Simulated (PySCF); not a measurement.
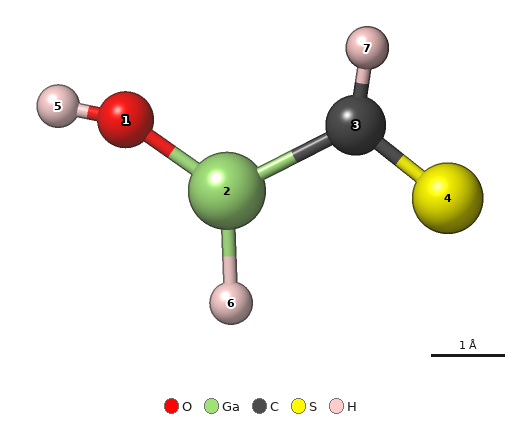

Fig. 1: The structure (ball-and-stick view, seen at a tilt; atoms are numbered from 1 in the order of the input). Sticks mark near contacts.

**Polarizability calculation, with input and output: CH₃GaOS**

The run: polarizability calculation of CH₃GaOS, SMILES [OH][GaH][CH]=S. Method and program: HF/pc-0, RHF (PySCF 2.14.0).

The geometry comes from this level: GFN2-xTB.

## Input file (run.py)
```python
import numpy
from pyscf import gto
from pyscf.prop.polarizability import rhf

system = gto.M(
    atom='''
O       -1.005620       1.382180      -0.855320
Ga       0.019550       0.612130       0.264000
C        0.394610      -1.367300       0.004920
S        1.363150      -2.012440       1.122280
H       -1.489770       2.108530      -1.233700
H        0.708510       1.280670       1.491610
H        0.009580      -2.003770      -0.793790
''',
    max_memory=1860,
    verbose=3,
    basis='pc-0',
    charge=0,
    spin=0,
)

myscf = system.RHF()
myscf.conv_tol = 1e-10
myscf.kernel()
if not myscf.converged:
    myscf = myscf.newton().run(myscf.mo_coeff, myscf.mo_occ)

e_tot = myscf.e_tot
print(f'total energy: {e_tot:.8f} hartree')
pol = rhf.Polarizability(myscf)
alpha = pol.polarizability()
print('isotropic polarizability %.4f bohr^3' % (numpy.trace(alpha) / 3))
alpha_w = pol.polarizability_with_freq(freq=0.0774)
beta = pol.hyper_polarizability()
```

Run as:
```bash
OMP_NUM_THREADS=1 python run.py
```

## Log
```
converged SCF energy = -2433.16432436746
total energy: -2433.16432437 hartree
isotropic polarizability 39.0524 bohr^3
```

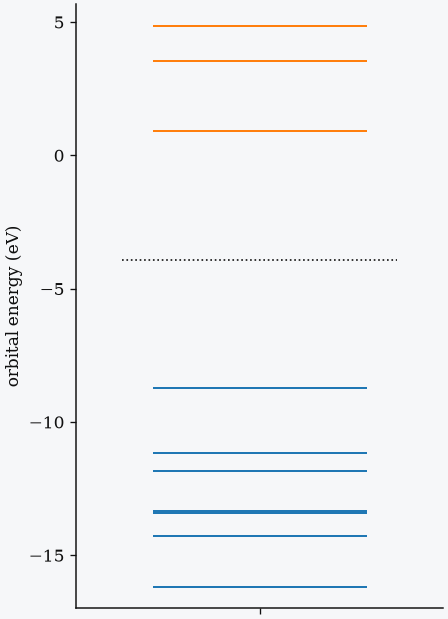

Fig. 2: Orbital energies near the frontier; the dotted line parts filled from empty levels, and levels within 0.02 eV of each other stand side by side. Highest filled −8.72 eV, lowest empty 0.90 eV, 9.62 eV apart.

## Summary

```json
{"quantity": "outcome", "value": "converged"}
{"quantity": "total energy", "value": "−2433.164324 hartree"}
{"quantity": "basis functions", "value": "59"}
{"quantity": "HOMO", "value": "−8.72 eV"}
{"quantity": "LUMO", "value": "0.90 eV"}
{"quantity": "dipole moment", "value": "3.18 D"}
{"quantity": "hardware", "value": "1 thread of Arm Neoverse V1, 24 GiB of memory available, shared host"}
{"quantity": "wall time", "value": "54 s"}
{"quantity": "peak memory", "value": "0.13 GiB"}
```
